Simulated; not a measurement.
## Run report: Mo, single-point calculation

Mo (Im-3m, 1 atom in the cell), computed with DFT PBEsol, scalar-relativistic, plane waves, PAW, no spin polarisation.

It belongs to a series of runs on one base structure; here: volume 15.064 Å³/atom. Figures and captions count atoms from 1; the log counts them from 0 in places.

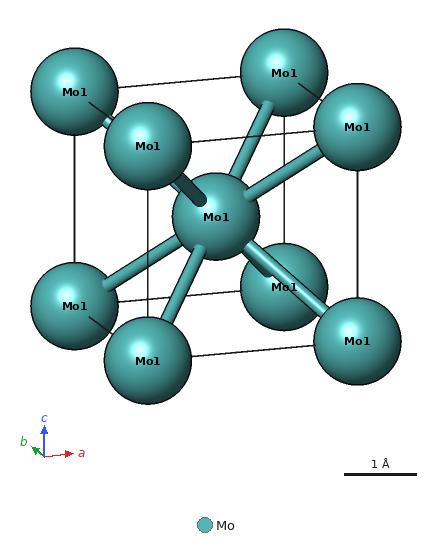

Fig. 1: The structure (ball-and-stick view of the cell 2 times as large as that of the calculation, set on its symmetry axes, seen slightly off an axis; atoms are numbered from 1 in the order of the input).

**The input**
```yaml
crystal:
  lattice:
    - [-1.5558220372, 1.5558220372, 1.5558220372]
    - [1.5558220372, -1.5558220372, 1.5558220372]
    - [1.5558220372, 1.5558220372, -1.5558220372]
  atoms:
    - { symbol: Mo, position: [0.0, 0.0, 0.0] }
basis:
  ecutwfc: 420
  ecutrho_ratio: 4
kpoints:
  mp_grid: { grid: [16, 16, 16] }
hamiltonian:
  xc: pbesol
scf:
  occupations: { method: gaussian, width: 0.05 }
output:
  forces: true
  stress: true
  eigenvalues: true
```

Run as:
```bash
dft run input.yaml --threads 8 --pin off --max-ram 15360MiB --backend cpu --events-out ev --progress --plain --runs-dir out
```

**Log**
```
Engine: dft, x86_64-unknown-linux-gnu
Pseudopotentials: kind: paw
Pseudopotential: Mo, paw, valence charge 14, recommended cutoff 420 eV (normal), Mo.paw
Functional definition: PBEsol
  exchange = pbesol_x
  correlation = pbesol_c
Crystal: 1 atoms, lattice volume = 15.064 Å³
Basis set: ecut = 420 eV, 321 PW (Γ), exchange–correlation on 40×40×40 points (8 copies of the dense FFT grid, shifted against one another)
Bands: 11, of which v1, the nominal top of the filled ones, is band 7 counted from 1 (6 counted from 0)
Symmetry: 48 space group operations
Space group: Im-3m (ITA 229), of the structure as read, at distance tolerance 2.5e-5 Å
k-points: 145 of 4096
Non-local potential: Mo, projectors of the file, l = 0: 3, l = 1: 2, l = 2: 2, l = 3: 1
PAW form: soft (Blöchl's): semilocal exchange-correlation on the pseudo side does not see the compensation charge
PAW frozen core: Mo, regenerated for the run's functional, and the local potential with it (the file was generated under x = pbe(κ = 0.804, μ = 0.2195149727645171), c = pbe(β = 0.06672455060314922))
PAW one-centre angular grid: Mo, 590 points (default); XC on 64 Gauss nodes
Initial density: superposition of atomic densities (neutral atoms: chi_scale 0, normalization atom), corrected by the library's trained network
Initial wavefunctions: pseudopotential atomic-orbital guess
Functional: x = pbesol(κ = 0.804, μ = 0.12345679012345678), c = pbesol(β = 0.046)
SCF iter   1: F=—  HF=-4897.472695 eV  |F-HF|=—  |Δ(HF+E_count)|=         —  Δρ=5.44e-3  dr2=2.98e-3  ethr=1.77e-3  ⟨swp⟩=5.0  Hψ=9446  notcnv=0
preconditioner: auto → none  [metal: Δε(μ)=0.026 eV  Ē_g=8.668 eV  σ=0.050 eV  W_gap=0.28  n_scr=0 (ndim 8)  ℏωp=23.4 eV  f_vac=0.000  D(μ)=0.35/eV (n_scr^D=0)]
SCF iter   2: F=—  HF=-4897.471678 eV  |F-HF|=—  |Δ(HF+E_count)|=   1.02e-3  Δρ=2.03e-3  dr2=1.49e-4  ethr=2.13e-5  ⟨swp⟩=2.4  Hψ=3608  notcnv=0  defer=2
SCF iter   3: F=—  HF=-4897.471672 eV  |F-HF|=—  |Δ(HF+E_count)|=   6.87e-6  Δρ=8.25e-4  dr2=2.33e-5  ethr=1.06e-6  ⟨swp⟩=1.0  Hψ=1578  notcnv=0  defer=2
SCF iter   4: F=—  HF=-4897.471673 eV  |F-HF|=—  |Δ(HF+E_count)|=   1.77e-6  Δρ=4.08e-5  dr2=7.15e-8  ethr=1.67e-7  ⟨swp⟩=1.6  Hψ=2120  notcnv=0  defer=2
iter 5 did not close the SCF: its close was put off for the readings that it lacked (scf_convergence_deferred on its scf_iter line)
SCF iter   5: F=-4897.471673 eV  HF=-4897.471673 eV  |F-HF|=4.56e-10  |Δ(HF+E_count)|=   5.20e-8  Δρ=3.71e-6  dr2=1.10e-9  ethr=5.11e-10  ⟨swp⟩=2.0  Hψ=1999  notcnv=0  defer=2
SCF iter   6: F=-4897.471673 eV  HF=-4897.471673 eV  |F-HF|=0.00e0  |Δ(HF+E_count)|=  8.19e-11  Δρ=5.35e-7  dr2=1.49e-11  ethr=7.88e-12  ⟨swp⟩=2.2  Hψ=4959  notcnv=0
SCF 1 converged in 6 iterations: F = -4897.471673 eV  dr2 = 1.49e-11
  greatest PAW one-centre occupation: 0.999 electrons in one spin orbital (limit 2), on the Mo atom at site 0 (counted from 0), in its partial waves of l = 0
SCF converged after 6 iterations
Free energy (F): -4897.471673 eV
Harris-Foulkes:  -4897.471673 eV  (|F-HF|=0.00e0)
Internal energy: -4897.471278 eV  (E = F + TS)
E sigma→0 (E₀):  -4897.471476 eV
Entropy (-TS):   -0.000395 eV (-0.395 meV/atom)
Fermi energy:    21.913242 eV
--- Per-component energies (eV) ---
  E_band       = -43.887574
  E_kinetic    = 442.481252
  E_local      = -758.508231  (includes V_loc(G=0)·N_el)
  E_nonlocal   = 144.708325
  E_hartree    = 251.012119
  E_xc         = -183.003779
  E_vxc        = -229.268832  (∫ρ·V_xc dr)
  E_paw        = -3143.937386  (= ΣΔE_a)
  E_vpaw       = -145.324471  (= ΣTr[D̂ρ^β])
  E_aug_tail   = 0.000040  (compensation charges beyond the density's cutoff)
  E_ewald      = -1650.432917
  E_core_change = 0.209299  (= ΣΔE_core)
  E_smearing   = -0.000395  (= −TS)
  E_closure    = 0.000000  (closes the sum)
  Σ components = -4897.471673   (vs F -4897.471673, Δ=0.00e0)
--- Forces (eV/Å), atoms counted from 1 ---
  atom   1  Mo    -0.00000000     0.00000000     0.00000000
  max |Σ_I F_I| component: 2.16e-32 eV/Å
--- Stress (GPa, compression-positive) ---
        4.843697       0.000000       0.000000
       -0.000000       4.843697       0.000000
       -0.000000       0.000000       4.843697
  P = ⅓ Tr σ = 4.8437 GPa (48.437 kbar)
--- Band table (eV; the first three rows and the last of 145) ---
  k-point 0: bands = ["-39.3045", "-12.4937", "-12.4937", "-12.4937", "14.5020", "20.4590", "20.4590", "20.4590", "23.6079", "23.6079", "36.6038"]
  k-point 1: bands = ["-39.2930", "-12.5588", "-12.5136", "-12.4943", "14.6828", "20.3551", "20.4416", "20.6303", "23.4526", "23.6102", "36.7421"]
  k-point 2: bands = ["-39.2602", "-12.7415", "-12.5698", "-12.4959", "15.1887", "20.0726", "20.3620", "21.1353", "23.1435", "23.6264", "37.0562"]
  k-point 144: bands = ["-38.7800", "-13.5785", "-13.5785", "-13.5785", "16.1396", "16.1396", "26.1201", "26.1201", "26.1201", "31.1926", "31.1926"]
```

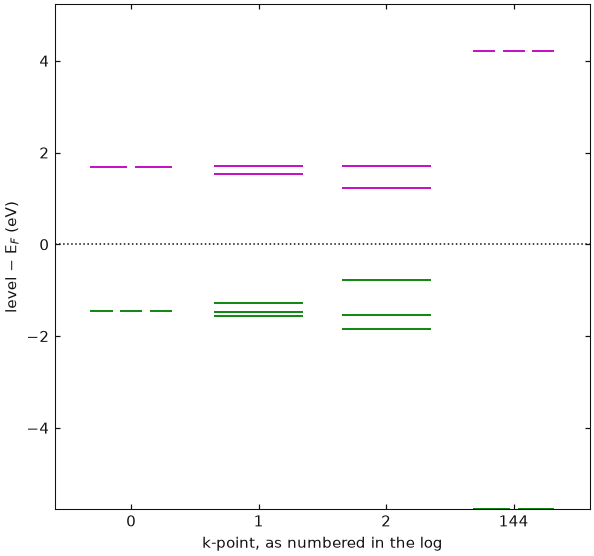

Fig. 2: Kohn–Sham levels near the Fermi level (dotted) at the few k-points that the log prints; levels within 0.02 eV of each other stand side by side. The system is metallic on the full mesh.

**Summary**

| quantity | value |
| --- | --- |
| outcome | converged |
| space group (tolerance 0.01 Å) | Im-3m (229) |
| electrons treated | 14 |
| free energy | −4897.4717 eV |
| Fermi energy | 21.913 eV |
| gap on the k-point mesh | none (metallic) |
| pressure | 4.84 GPa |
| largest force (length of the vector) | under 0.001 eV/Å |
| hardware | 8 threads of Intel Xeon (Sapphire Rapids), 32 GiB of memory available, shared host |
| peak memory | 0.35 GiB |

Cost: the PBEsol single point behind this took 0.35 s on 8 threads of Intel Xeon Platinum 8488C (Sapphire Rapids). The machine was shared, and the program was a development build.
